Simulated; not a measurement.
**Run report: GaSiH5, molecular dynamics (part 1 of 4)**

- system: GaSiH5
- method: RKS CAM-B3LYP-D4/def2-SVP

It belongs to a series of runs on one base structure; here: dynamics from the highest image of the converged band. Figures and captions count atoms from 1; the log counts them from 0 in places.

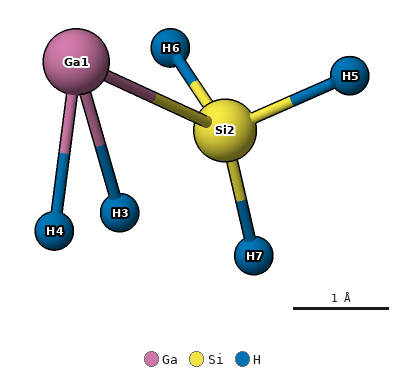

Fig. 1: The starting structure (ball-and-stick view, seen at an oblique angle; atoms are numbered from 1 in the order of the input). Sticks mark near contacts. Bond lengths as drawn: Ga–H 1.80 to 1.88 Å, Ga–Si 2.74 Å and H–Si 1.49 to 1.50 Å.

### Summary

```csv
quantity,value
outcome,finished
mean temperature over the second half,1307 K
trajectory,"200 steps, 100 fs"
ensemble,nve
temperature in the input,300.0 K
time step,0.5 fs
potential energy (last step),−60329.4266 eV
mean-field energy (last step),−60329.3304 eV
largest force (length of the vector) (last step),1.371 eV/Å
hardware,"2 threads of Arm Neoverse V1, 24 GiB of memory available, shared host"
wall time,5.2 min (CPU time 9.9 min)
peak memory,0.16 GiB
```

So short a trajectory is not equilibrated.

### Input
```yaml
crystal:
  periodic: [false, false, false]
  atoms:
    - { symbol: Ga, position_ang: [-1.187956, -0.621055, 1.575891] }
    - { symbol: Si, position_ang: [0.6516, 0.396882, -0.178785] }
    - { symbol: H, position_ang: [-0.923232, -0.60248, -0.285427] }
    - { symbol: H, position_ang: [-1.836088, -1.166066, -0.008037] }
    - { symbol: H, position_ang: [1.907308, -0.200242, 0.365926] }
    - { symbol: H, position_ang: [0.615321, 1.840894, 0.199669] }
    - { symbol: H, position_ang: [0.772947, 0.352167, -1.669237] }
basis:
  gaussian: { orbitals: def2-SVP }
hamiltonian:
  xc: cam_b3lyp
  dispersion: d4
md:
  timestep: 0.5
  n_steps: 200
  ensemble: nve
  temperature: 300.0
  initial_velocities: maxwell_boltzmann
  seed: 2552
```

Command:
```bash
dft run input.yaml --threads 2 --pin off --max-ram 3072MiB --backend cpu --events-out ev --progress --plain --runs-dir out
```

### The program's output
```
Engine: dft, aarch64-unknown-linux-gnu
Functional definition: CAM-B3LYP
  parameter alpha = 0.19
  parameter beta = 0.46
  parameter omega = 0.33/bohr
  parameter ac = 0.81
  exchange = (1 - alpha - beta)*b88_x + beta*b88_x_sr(omega) + alpha*exact_x + beta*exact_x_lr(omega)
  correlation = (1 - ac)*vwn5_c + ac*lyp_c
789 factors; integrals over basis functions are off by at most 2.9e-4 eV
281 factors; integrals over basis functions are off by at most 2.4e-6 eV
mean field evaluation 1: about -60328.0163 eV, gradient 1.6e1 eV
mean field evaluation 2: about -60328.3105 eV, gradient 1.7e1 eV
mean field evaluation 4: about -60328.6689 eV, gradient 4.7e-1 eV
mean field evaluation 8: about -60328.6705 eV, gradient 2.2e-2 eV
mean field -60328.67045934 eV, -2217.0377471393 hartree, gradient 7.1e-5 eV, S^2 0.000000; 0 other end points of the search recorded, 0 dependent functions left out
the calculation of the forces begins
reference -60328.67057609 eV, -2217.0377514296 hartree; 25, 25 occupied and 50, 50 virtual orbitals, 789 factors
md step     0: t =     0.00 fs  T =   300.0 K  F+E_penalty+E_count = -60328.77575966 eV  E_kin = 0.193890 eV  conserved = -60328.58186966 eV  (26 SCF iters)
these checks for a lower state are left out or cut short: starts, cluster_reference, orbital_swaps, neighbouring_geometries, increment
789 factors; integrals over basis functions are off by at most 3.0e-4 eV
281 factors; integrals over basis functions are off by at most 2.4e-6 eV
mean field evaluation 16: about -60328.6676 eV, gradient 5.1e-1 eV
mean field -60328.66901609 eV, -2217.0376941008 hartree, gradient 3.1e-5 eV, S^2 0.000000; 0 other end points of the search recorded, 0 dependent functions left out
the calculation of the forces begins
reference -60328.66913274 eV, -2217.0376983874 hartree; 25, 25 occupied and 50, 50 virtual orbitals, 789 factors
md step     1: t =     0.50 fs  T =   297.8 K  F+E_penalty+E_count = -60328.77432041 eV  E_kin = 0.192466 eV  conserved = -60328.58185400 eV  (28 SCF iters)
[... from here on the SCF iterations and repeated set-up lines of each step are left out, up to the last step ...]
md step     2: t =     1.00 fs  T =   291.0 K  F+E_penalty+E_count = -60328.76986091 eV  E_kin = 0.188050 eV  conserved = -60328.58181133 eV  (28 SCF iters)
md step     3: t =     1.50 fs  T =   280.5 K  F+E_penalty+E_count = -60328.76304709 eV  E_kin = 0.181300 eV  conserved = -60328.58174717 eV  (28 SCF iters)
md step     4: t =     2.00 fs  T =   268.0 K  F+E_penalty+E_count = -60328.75487788 eV  E_kin = 0.173205 eV  conserved = -60328.58167279 eV  (28 SCF iters)
md step     5: t =     2.50 fs  T =   255.2 K  F+E_penalty+E_count = -60328.74651172 eV  E_kin = 0.164909 eV  conserved = -60328.58160251 eV  (27 SCF iters)
md step     6: t =     3.00 fs  T =   243.7 K  F+E_penalty+E_count = -60328.73904519 eV  E_kin = 0.157495 eV  conserved = -60328.58155024 eV  (27 SCF iters)
md step     7: t =     3.50 fs  T =   234.8 K  F+E_penalty+E_count = -60328.73329524 eV  E_kin = 0.151769 eV  conserved = -60328.58152628 eV  (27 SCF iters)
md step     8: t =     4.00 fs  T =   229.2 K  F+E_penalty+E_count = -60328.72964191 eV  E_kin = 0.148108 eV  conserved = -60328.58153390 eV  (27 SCF iters)
md step     9: t =     4.50 fs  T =   226.5 K  F+E_penalty+E_count = -60328.72797880 eV  E_kin = 0.146411 eV  conserved = -60328.58156828 eV  (27 SCF iters)
md step    10: t =     5.00 fs  T =   226.2 K  F+E_penalty+E_count = -60328.72778545 eV  E_kin = 0.146167 eV  conserved = -60328.58161846 eV  (27 SCF iters)
md step    11: t =     5.50 fs  T =   226.9 K  F+E_penalty+E_count = -60328.72829695 eV  E_kin = 0.146627 eV  conserved = -60328.58166997 eV  (27 SCF iters)
md step    12: t =     6.00 fs  T =   227.5 K  F+E_penalty+E_count = -60328.72872248 eV  E_kin = 0.147013 eV  conserved = -60328.58170966 eV  (27 SCF iters)
md step    13: t =     6.50 fs  T =   227.0 K  F+E_penalty+E_count = -60328.72845042 eV  E_kin = 0.146722 eV  conserved = -60328.58172828 eV  (28 SCF iters)
md step    14: t =     7.00 fs  T =   225.1 K  F+E_penalty+E_count = -60328.72719495 eV  E_kin = 0.145473 eV  conserved = -60328.58172194 eV  (27 SCF iters)
md step    15: t =     7.50 fs  T =   221.8 K  F+E_penalty+E_count = -60328.72506147 eV  E_kin = 0.143369 eV  conserved = -60328.58169228 eV  (27 SCF iters)
md step    16: t =     8.00 fs  T =   218.0 K  F+E_penalty+E_count = -60328.72253063 eV  E_kin = 0.140886 eV  conserved = -60328.58164419 eV  (27 SCF iters)
md step    17: t =     8.50 fs  T =   214.8 K  F+E_penalty+E_count = -60328.72038162 eV  E_kin = 0.138797 eV  conserved = -60328.58158413 eV  (27 SCF iters)
md step    18: t =     9.00 fs  T =   213.6 K  F+E_penalty+E_count = -60328.71958093 eV  E_kin = 0.138060 eV  conserved = -60328.58152089 eV  (27 SCF iters)
md step    19: t =     9.50 fs  T =   216.1 K  F+E_penalty+E_count = -60328.72115326 eV  E_kin = 0.139691 eV  conserved = -60328.58146188 eV  (28 SCF iters)
md step    20: t =    10.00 fs  T =   223.8 K  F+E_penalty+E_count = -60328.72606112 eV  E_kin = 0.144646 eV  conserved = -60328.58141479 eV  (27 SCF iters)
md step    21: t =    10.50 fs  T =   237.8 K  F+E_penalty+E_count = -60328.73509381 eV  E_kin = 0.153709 eV  conserved = -60328.58138505 eV  (27 SCF iters)
md step    22: t =    11.00 fs  T =   259.0 K  F+E_penalty+E_count = -60328.74877853 eV  E_kin = 0.167401 eV  conserved = -60328.58137739 eV  (27 SCF iters)
md step    23: t =    11.50 fs  T =   287.7 K  F+E_penalty+E_count = -60328.76730867 eV  E_kin = 0.185913 eV  conserved = -60328.58139533 eV  (27 SCF iters)
md step    24: t =    12.00 fs  T =   323.5 K  F+E_penalty+E_count = -60328.79049329 eV  E_kin = 0.209052 eV  conserved = -60328.58144117 eV  (26 SCF iters)
md step    25: t =    12.50 fs  T =   365.5 K  F+E_penalty+E_count = -60328.81772958 eV  E_kin = 0.236215 eV  conserved = -60328.58151436 eV  (27 SCF iters)
md step    26: t =    13.00 fs  T =   412.2 K  F+E_penalty+E_count = -60328.84801236 eV  E_kin = 0.266399 eV  conserved = -60328.58161362 eV  (27 SCF iters)
md step    27: t =    13.50 fs  T =   461.5 K  F+E_penalty+E_count = -60328.87998161 eV  E_kin = 0.298251 eV  conserved = -60328.58173011 eV  (26 SCF iters, 3 dispersion substeps)
md step    28: t =    14.00 fs  T =   510.9 K  F+E_penalty+E_count = -60328.91204396 eV  E_kin = 0.330191 eV  conserved = -60328.58185268 eV  (26 SCF iters, 3 dispersion substeps)
md step    29: t =    14.50 fs  T =   557.9 K  F+E_penalty+E_count = -60328.94256009 eV  E_kin = 0.360597 eV  conserved = -60328.58196305 eV  (26 SCF iters, 3 dispersion substeps)
md step    30: t =    15.00 fs  T =   600.5 K  F+E_penalty+E_count = -60328.97011070 eV  E_kin = 0.388071 eV  conserved = -60328.58203958 eV  (26 SCF iters, 3 dispersion substeps)
md step    31: t =    15.50 fs  T =   637.1 K  F+E_penalty+E_count = -60328.99380665 eV  E_kin = 0.411743 eV  conserved = -60328.58206391 eV  (26 SCF iters, 3 dispersion substeps)
md step    32: t =    16.00 fs  T =   667.7 K  F+E_penalty+E_count = -60329.01356795 eV  E_kin = 0.431545 eV  conserved = -60328.58202275 eV  (26 SCF iters, 3 dispersion substeps)
md step    33: t =    16.50 fs  T =   693.8 K  F+E_penalty+E_count = -60329.03028900 eV  E_kin = 0.448371 eV  conserved = -60328.58191813 eV  (26 SCF iters, 3 dispersion substeps)
md step    34: t =    17.00 fs  T =   717.9 K  F+E_penalty+E_count = -60329.04577803 eV  E_kin = 0.464006 eV  conserved = -60328.58177206 eV  (26 SCF iters, 3 dispersion substeps)
md step    35: t =    17.50 fs  T =   743.9 K  F+E_penalty+E_count = -60329.06241023 eV  E_kin = 0.480787 eV  conserved = -60328.58162321 eV  (26 SCF iters, 3 dispersion substeps)
md step    36: t =    18.00 fs  T =   775.2 K  F+E_penalty+E_count = -60329.08253095 eV  E_kin = 0.501013 eV  conserved = -60328.58151805 eV  (26 SCF iters, 3 dispersion substeps)
md step    37: t =    18.50 fs  T =   814.3 K  F+E_penalty+E_count = -60329.10775371 eV  E_kin = 0.526257 eV  conserved = -60328.58149648 eV  (27 SCF iters, 3 dispersion substeps)
md step    38: t =    19.00 fs  T =   861.5 K  F+E_penalty+E_count = -60329.13837630 eV  E_kin = 0.556801 eV  conserved = -60328.58157551 eV  (27 SCF iters, 3 dispersion substeps)
md step    39: t =    19.50 fs  T =   915.0 K  F+E_penalty+E_count = -60329.17313468 eV  E_kin = 0.591391 eV  conserved = -60328.58174329 eV  (27 SCF iters, 3 dispersion substeps)
md step    40: t =    20.00 fs  T =   970.8 K  F+E_penalty+E_count = -60329.20939196 eV  E_kin = 0.627429 eV  conserved = -60328.58196316 eV  (26 SCF iters, 3 dispersion substeps)
md step    41: t =    20.50 fs  T =  1023.5 K  F+E_penalty+E_count = -60329.24370181 eV  E_kin = 0.661515 eV  conserved = -60328.58218686 eV  (26 SCF iters, 3 dispersion substeps)
md step    42: t =    21.00 fs  T =  1067.9 K  F+E_penalty+E_count = -60329.27255333 eV  E_kin = 0.690184 eV  conserved = -60328.58236918 eV  (26 SCF iters, 3 dispersion substeps)
md step    43: t =    21.50 fs  T =  1099.5 K  F+E_penalty+E_count = -60329.29307047 eV  E_kin = 0.710591 eV  conserved = -60328.58247942 eV  (26 SCF iters, 3 dispersion substeps)
md step    44: t =    22.00 fs  T =  1115.6 K  F+E_penalty+E_count = -60329.30349302 eV  E_kin = 0.720987 eV  conserved = -60328.58250639 eV  (26 SCF iters, 3 dispersion substeps)
md step    45: t =    22.50 fs  T =  1115.4 K  F+E_penalty+E_count = -60329.30336720 eV  E_kin = 0.720912 eV  conserved = -60328.58245557 eV  (26 SCF iters, 3 dispersion substeps)
md step    46: t =    23.00 fs  T =  1100.3 K  F+E_penalty+E_count = -60329.29347341 eV  E_kin = 0.711130 eV  conserved = -60328.58234379 eV  (26 SCF iters, 3 dispersion substeps)
md step    47: t =    23.50 fs  T =  1072.8 K  F+E_penalty+E_count = -60329.27557057 eV  E_kin = 0.693377 eV  conserved = -60328.58219360 eV  (26 SCF iters, 3 dispersion substeps)
md step    48: t =    24.00 fs  T =  1036.7 K  F+E_penalty+E_count = -60329.25204862 eV  E_kin = 0.670020 eV  conserved = -60328.58202832 eV  (26 SCF iters, 3 dispersion substeps)
md step    49: t =    24.50 fs  T =   996.0 K  F+E_penalty+E_count = -60329.22556575 eV  E_kin = 0.643698 eV  conserved = -60328.58186731 eV  (26 SCF iters, 3 dispersion substeps)
md step    50: t =    25.00 fs  T =   954.7 K  F+E_penalty+E_count = -60329.19872637 eV  E_kin = 0.616999 eV  conserved = -60328.58172720 eV  (26 SCF iters, 3 dispersion substeps)
md step    51: t =    25.50 fs  T =   916.3 K  F+E_penalty+E_count = -60329.17381639 eV  E_kin = 0.592197 eV  conserved = -60328.58161969 eV  (27 SCF iters, 3 dispersion substeps)
md step    52: t =    26.00 fs  T =   883.6 K  F+E_penalty+E_count = -60329.15260907 eV  E_kin = 0.571057 eV  conserved = -60328.58155193 eV  (26 SCF iters, 3 dispersion substeps)
md step    53: t =    26.50 fs  T =   858.3 K  F+E_penalty+E_count = -60329.13623553 eV  E_kin = 0.554709 eV  conserved = -60328.58152680 eV  (25 SCF iters, 3 dispersion substeps)
md step    54: t =    27.00 fs  T =   841.1 K  F+E_penalty+E_count = -60329.12511664 eV  E_kin = 0.543572 eV  conserved = -60328.58154468 eV  (26 SCF iters, 3 dispersion substeps)
md step    55: t =    27.50 fs  T =   831.4 K  F+E_penalty+E_count = -60329.11895156 eV  E_kin = 0.537352 eV  conserved = -60328.58159998 eV  (26 SCF iters, 3 dispersion substeps)
md step    56: t =    28.00 fs  T =   828.0 K  F+E_penalty+E_count = -60329.11678920 eV  E_kin = 0.535105 eV  conserved = -60328.58168432 eV  (25 SCF iters, 3 dispersion substeps)
md step    57: t =    28.50 fs  T =   828.4 K  F+E_penalty+E_count = -60329.11718525 eV  E_kin = 0.535400 eV  conserved = -60328.58178511 eV  (26 SCF iters, 3 dispersion substeps)
md step    58: t =    29.00 fs  T =   830.2 K  F+E_penalty+E_count = -60329.11844077 eV  E_kin = 0.536554 eV  conserved = -60328.58188669 eV  (26 SCF iters, 3 dispersion substeps)
md step    59: t =    29.50 fs  T =   830.7 K  F+E_penalty+E_count = -60329.11888318 eV  E_kin = 0.536910 eV  conserved = -60328.58197320 eV  (25 SCF iters, 3 dispersion substeps)
md step    60: t =    30.00 fs  T =   828.0 K  F+E_penalty+E_count = -60329.11714495 eV  E_kin = 0.535118 eV  conserved = -60328.58202723 eV  (26 SCF iters, 3 dispersion substeps)
md step    61: t =    30.50 fs  T =   820.7 K  F+E_penalty+E_count = -60329.11242613 eV  E_kin = 0.530393 eV  conserved = -60328.58203284 eV  (27 SCF iters, 3 dispersion substeps)
md step    62: t =    31.00 fs  T =   808.8 K  F+E_penalty+E_count = -60329.10471466 eV  E_kin = 0.522734 eV  conserved = -60328.58198029 eV  (27 SCF iters, 3 dispersion substeps)
md step    63: t =    31.50 fs  T =   793.8 K  F+E_penalty+E_count = -60329.09491816 eV  E_kin = 0.513048 eV  conserved = -60328.58187003 eV  (27 SCF iters, 3 dispersion substeps)
md step    64: t =    32.00 fs  T =   778.5 K  F+E_penalty+E_count = -60329.08484376 eV  E_kin = 0.503129 eV  conserved = -60328.58171522 eV  (28 SCF iters, 3 dispersion substeps)
md step    65: t =    32.50 fs  T =   766.6 K  F+E_penalty+E_count = -60329.07697165 eV  E_kin = 0.495427 eV  conserved = -60328.58154425 eV  (27 SCF iters, 3 dispersion substeps)
md step    66: t =    33.00 fs  T =   762.2 K  F+E_penalty+E_count = -60329.07400153 eV  E_kin = 0.492604 eV  conserved = -60328.58139710 eV  (26 SCF iters, 3 dispersion substeps)
md step    67: t =    33.50 fs  T =   768.9 K  F+E_penalty+E_count = -60329.07823045 eV  E_kin = 0.496914 eV  conserved = -60328.58131616 eV  (26 SCF iters, 3 dispersion substeps)
md step    68: t =    34.00 fs  T =   788.4 K  F+E_penalty+E_count = -60329.09090590 eV  E_kin = 0.509574 eV  conserved = -60328.58133229 eV  (26 SCF iters, 3 dispersion substeps)
md step    69: t =    34.50 fs  T =   820.5 K  F+E_penalty+E_count = -60329.11175823 eV  E_kin = 0.530305 eV  conserved = -60328.58145371 eV  (26 SCF iters, 3 dispersion substeps)
md step    70: t =    35.00 fs  T =   862.2 K  F+E_penalty+E_count = -60329.13888982 eV  E_kin = 0.557231 eV  conserved = -60328.58165912 eV  (26 SCF iters, 3 dispersion substeps)
md step    71: t =    35.50 fs  T =   908.5 K  F+E_penalty+E_count = -60329.16910019 eV  E_kin = 0.587195 eV  conserved = -60328.58190483 eV  (25 SCF iters, 3 dispersion substeps)
md step    72: t =    36.00 fs  T =   953.8 K  F+E_penalty+E_count = -60329.19855780 eV  E_kin = 0.616420 eV  conserved = -60328.58213789 eV  (25 SCF iters, 3 dispersion substeps)
md step    73: t =    36.50 fs  T =   992.3 K  F+E_penalty+E_count = -60329.22361353 eV  E_kin = 0.641302 eV  conserved = -60328.58231199 eV  (25 SCF iters, 3 dispersion substeps)
md step    74: t =    37.00 fs  T =  1019.8 K  F+E_penalty+E_count = -60329.24151657 eV  E_kin = 0.659117 eV  conserved = -60328.58239913 eV  (25 SCF iters, 3 dispersion substeps)
md step    75: t =    37.50 fs  T =  1034.3 K  F+E_penalty+E_count = -60329.25085886 eV  E_kin = 0.668466 eV  conserved = -60328.58239320 eV  (26 SCF iters, 3 dispersion substeps)
md step    76: t =    38.00 fs  T =  1035.7 K  F+E_penalty+E_count = -60329.25168949 eV  E_kin = 0.669384 eV  conserved = -60328.58230581 eV  (26 SCF iters, 3 dispersion substeps)
md step    77: t =    38.50 fs  T =  1026.1 K  F+E_penalty+E_count = -60329.24534514 eV  E_kin = 0.663186 eV  conserved = -60328.58215927 eV  (25 SCF iters, 3 dispersion substeps)
md step    78: t =    39.00 fs  T =  1009.0 K  F+E_penalty+E_count = -60329.23409762 eV  E_kin = 0.652116 eV  conserved = -60328.58198211 eV  (26 SCF iters, 3 dispersion substeps)
md step    79: t =    39.50 fs  T =   988.6 K  F+E_penalty+E_count = -60329.22071684 eV  E_kin = 0.638915 eV  conserved = -60328.58180161 eV  (26 SCF iters, 3 dispersion substeps)
md step    80: t =    40.00 fs  T =   969.2 K  F+E_penalty+E_count = -60329.20804022 eV  E_kin = 0.626399 eV  conserved = -60328.58164137 eV  (26 SCF iters, 3 dispersion substeps)
md step    81: t =    40.50 fs  T =   954.8 K  F+E_penalty+E_count = -60329.19859624 eV  E_kin = 0.617077 eV  conserved = -60328.58151901 eV  (26 SCF iters, 3 dispersion substeps)
md step    82: t =    41.00 fs  T =   948.3 K  F+E_penalty+E_count = -60329.19431434 eV  E_kin = 0.612867 eV  conserved = -60328.58144758 eV  (26 SCF iters, 3 dispersion substeps)
md step    83: t =    41.50 fs  T =   951.4 K  F+E_penalty+E_count = -60329.19632530 eV  E_kin = 0.614893 eV  conserved = -60328.58143223 eV  (25 SCF iters, 3 dispersion substeps)
md step    84: t =    42.00 fs  T =   964.6 K  F+E_penalty+E_count = -60329.20486652 eV  E_kin = 0.623393 eV  conserved = -60328.58147303 eV  (25 SCF iters, 3 dispersion substeps)
md step    85: t =    42.50 fs  T =   986.7 K  F+E_penalty+E_count = -60329.21928078 eV  E_kin = 0.637717 eV  conserved = -60328.58156413 eV  (25 SCF iters, 3 dispersion substeps)
md step    86: t =    43.00 fs  T =  1015.6 K  F+E_penalty+E_count = -60329.23810902 eV  E_kin = 0.656413 eV  conserved = -60328.58169583 eV  (26 SCF iters, 3 dispersion substeps)
md step    87: t =    43.50 fs  T =  1048.1 K  F+E_penalty+E_count = -60329.25925959 eV  E_kin = 0.677407 eV  conserved = -60328.58185213 eV  (26 SCF iters, 3 dispersion substeps)
md step    88: t =    44.00 fs  T =  1080.4 K  F+E_penalty+E_count = -60329.28025254 eV  E_kin = 0.698237 eV  conserved = -60328.58201543 eV  (25 SCF iters, 3 dispersion substeps)
md step    89: t =    44.50 fs  T =  1108.4 K  F+E_penalty+E_count = -60329.29851051 eV  E_kin = 0.716344 eV  conserved = -60328.58216622 eV  (26 SCF iters, 3 dispersion substeps)
md step    90: t =    45.00 fs  T =  1128.6 K  F+E_penalty+E_count = -60329.31168235 eV  E_kin = 0.729400 eV  conserved = -60328.58228198 eV  (26 SCF iters, 3 dispersion substeps)
md step    91: t =    45.50 fs  T =  1138.2 K  F+E_penalty+E_count = -60329.31798490 eV  E_kin = 0.735641 eV  conserved = -60328.58234363 eV  (25 SCF iters, 3 dispersion substeps)
md step    92: t =    46.00 fs  T =  1136.0 K  F+E_penalty+E_count = -60329.31651780 eV  E_kin = 0.734183 eV  conserved = -60328.58233470 eV  (25 SCF iters, 3 dispersion substeps)
md step    93: t =    46.50 fs  T =  1122.2 K  F+E_penalty+E_count = -60329.30751819 eV  E_kin = 0.725272 eV  conserved = -60328.58224591 eV  (25 SCF iters, 3 dispersion substeps)
md step    94: t =    47.00 fs  T =  1099.2 K  F+E_penalty+E_count = -60329.29248765 eV  E_kin = 0.710407 eV  conserved = -60328.58208088 eV  (26 SCF iters, 3 dispersion substeps)
md step    95: t =    47.50 fs  T =  1071.1 K  F+E_penalty+E_count = -60329.27411423 eV  E_kin = 0.692253 eV  conserved = -60328.58186079 eV  (25 SCF iters, 3 dispersion substeps)
md step    96: t =    48.00 fs  T =  1043.3 K  F+E_penalty+E_count = -60329.25592469 eV  E_kin = 0.674300 eV  conserved = -60328.58162491 eV  (26 SCF iters, 3 dispersion substeps)
md step    97: t =    48.50 fs  T =  1021.6 K  F+E_penalty+E_count = -60329.24166174 eV  E_kin = 0.660237 eV  conserved = -60328.58142480 eV  (25 SCF iters, 3 dispersion substeps)
md step    98: t =    49.00 fs  T =  1010.6 K  F+E_penalty+E_count = -60329.23448422 eV  E_kin = 0.653174 eV  conserved = -60328.58131024 eV  (25 SCF iters, 3 dispersion substeps)
md step    99: t =    49.50 fs  T =  1013.3 K  F+E_penalty+E_count = -60329.23620317 eV  E_kin = 0.654891 eV  conserved = -60328.58131205 eV  (25 SCF iters, 3 dispersion substeps)
```
